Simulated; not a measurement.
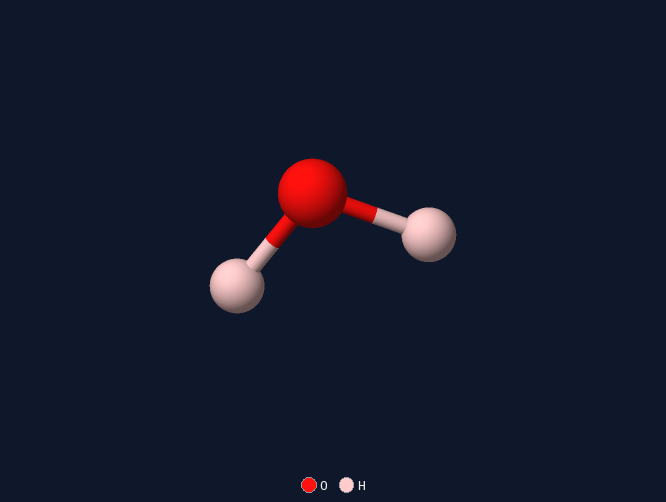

The picture shows a molecular structure as a ball-and-stick model.

The geometry was computed by an optimisation with PBE0-D4/def2-TZVP.

Which formula does it have?

Answer. H2O, 3 atoms: 2 hydrogen and 1 oxygen.

Count the bonded pairs by element.

Answer. 2 O–H. Sticks follow a distance rule.

What is the point group of this geometry?

Answer. C2v.

More results for the same structure follow; atom numbers are the same in all pictures, views and colours differ.

Geometry

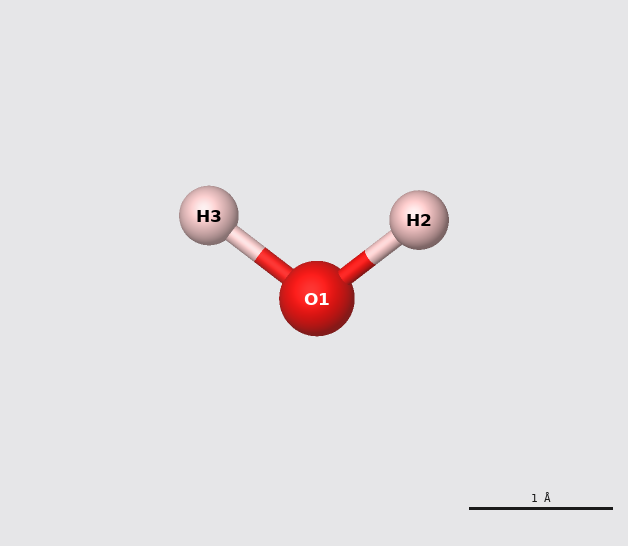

The atoms are numbered.

Give these bond angles: H2–O1–H3.

```json
{"angle": "H2–O1–H3", "degrees": "105.1"}
```

Charges

The questions are on Mulliken charges. Level of theory: RKS PBE0-D4/def2-TZVP.

Give the Mulliken charges atom by atom.

```csv
atom,value (e)
O1,−0.65
H2,0.32
H3,0.32
```

Vibrations

Harmonic vibrations computed with RKS PBE0-D4/def2-TZVP at a stationary point of the same level.

List the wavenumbers.

Answer. 3 modes: 1623, 3852, 3960 cm⁻¹.

Dipole moment

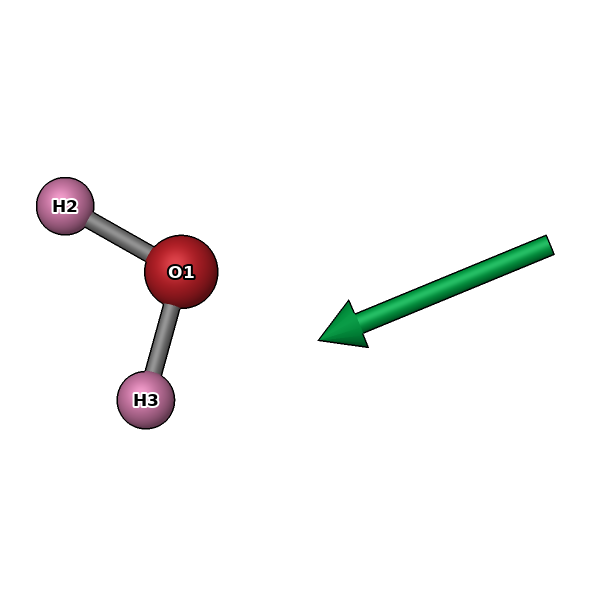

The arrow beside the molecule shows the direction of the dipole moment, from the negative to the positive end (its length means nothing). Level of theory: RKS PBE0-D4/def2-TZVP.

Estimate the dipole moment.

Answer. 2.07 D; it points from the side of O1 to the side of H2, H3 (the outermost atoms at the two ends).

Mulliken values depend strongly on the basis set and can even reverse the polarity of a bond.

Wall time of the runs with 3 atoms in the input: PBE0-D4/def2-TZVP relaxation, 0.76 s; PBE0-D4/def2-TZVP vibrational analysis, 1.3 s. They ran on 4 threads (processor not recorded). The times give a sense of scale, and aren't a controlled comparison. The program was a development build.
